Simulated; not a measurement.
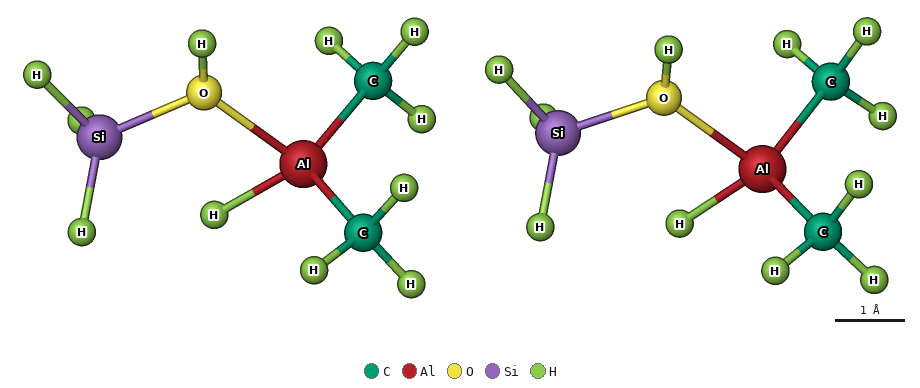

Two geometries of C$_{2}$H$_{11}$AlOSi, drawn at one scale. One is the start of a relaxation, the other its converged end. A ball-and-stick model, seen from a free direction.

Level of theory: RKS PBE0-D4/def2-TZVP. (force threshold 0.005 eV/Å; at most 150 steps)

Q: Which one is relaxed?

A: The right one is the relaxed one. The start comes from PBE-D4/def2-SVP. The largest move after the best rigid fit is that of an H atom, 0.17 Å. By element the largest moves are H 0.17 Å, Al 0.09 Å, O 0.09 Å, Si 0.08 Å, C 0.04 Å. Among the contacts that change: O–Si 1.759 → 1.706 Å, Al–H 1.660 → 1.631 Å, H–Si 1.517 → 1.491 Å, H–Si 1.494 → 1.474 Å. Bond angles that change, for instance: Al–O–H 134.0° → 128.5°, Al–O–Si 108.4° → 113.0°, O–Al–H 80.4° → 84.5°. Over 11 geometry steps the energy falls by 7.72 kJ/mol. The largest force component goes from 0.61 to 0.0048 eV/Å. The run took 59 s on 4 threads of Arm Neoverse V2, with other jobs on the host.
